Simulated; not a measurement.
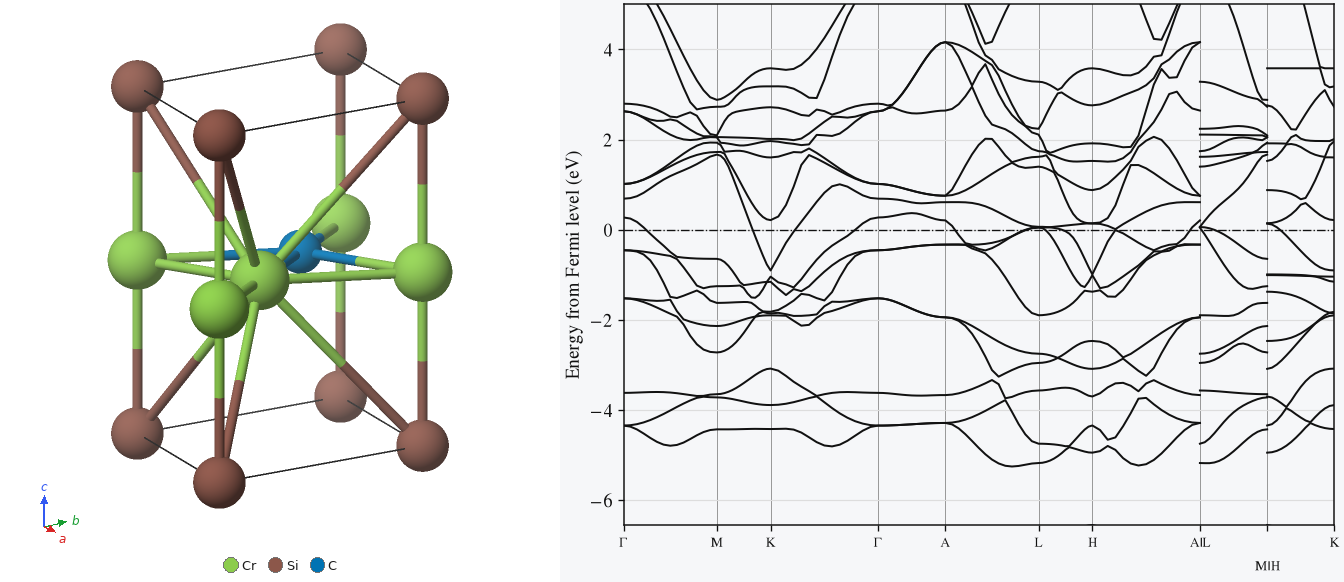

Band structure, beside the structure. Energies are counted from the Fermi level.

The input:

```
crystal:
  lattice:
    - [3.7792979508, 0.0, 0.0]
    - [-1.8896489754, 3.2729680338, 0.0]
    - [0.0, 0.0, 4.5338210894]
  atoms:
    - { symbol: Cr, position: [0.0, 0.0, 0.5] }
    - { symbol: Cr, position: [0.6666666667, 0.3333333333, 0.5] }
    - { symbol: Si, position: [0.0, 0.0, 0.0] }
    - { symbol: C, position: [0.3333333333, 0.6666666667, 0.5] }
basis:
  ecutwfc: 420
kpoints:
  mp_grid: { grid: [12, 12, 10] }
  band_path:
    path:
      - [[0.0, 0.0, 0.0], [0.5, 0.0, 0.0], [0.33333333, 0.33333333, 0.0], [0.0, 0.0, 0.0], [0.0, 0.0, 0.5], [0.5, 0.0, 0.5], [0.33333333, 0.33333333, 0.5], [0.0, 0.0, 0.5]]
      - [[0.5, 0.0, 0.5], [0.5, 0.0, 0.0]]
      - [[0.33333333, 0.33333333, 0.5], [0.33333333, 0.33333333, 0.0]]
    npoints: 14
hamiltonian:
  xc: pbe
scf:
  occupations: { method: gaussian, width: 0.1 }
  n_extra_bands: 10
output:
  forces: true
  stress: true
  eigenvalues: true
  populations: true
  dos: { projected: true, de: 0.02, nscf_kmesh: { grid: [15, 15, 12] } }
  bader: true
  write_density: true
  write_potential: true
  elf: true
  volumetric_format: npy
checkpoint:
  read: start.run
  write: ck
  compress: false
  write_wavefunctions: false
  write_every: 100000
```

Command:
```bash
dft run input.yaml --threads 1 --pin off --max-ram 2560MiB --backend cpu --events-out ev --progress --plain --runs-dir out
```

Metal, semiconductor or insulator?

Answer. A metal: bands cross the Fermi level along this path.

Which levels at Γ lie nearest to the Fermi level?

Answer. At Γ the nearest levels lie 0.45 eV below and 0.27 eV above the Fermi level.

The run has no spin polarisation, so a magnetic state may lie lower. The structure is an invented one, so it need not be a known or stable phase.

The PBE single point behind this (4 atoms in its input) took 87 s of wall time on one thread of Arm Neoverse V1, with a peak memory of 0.45 GiB. The host was shared, so the time is rough. The program was a development build.
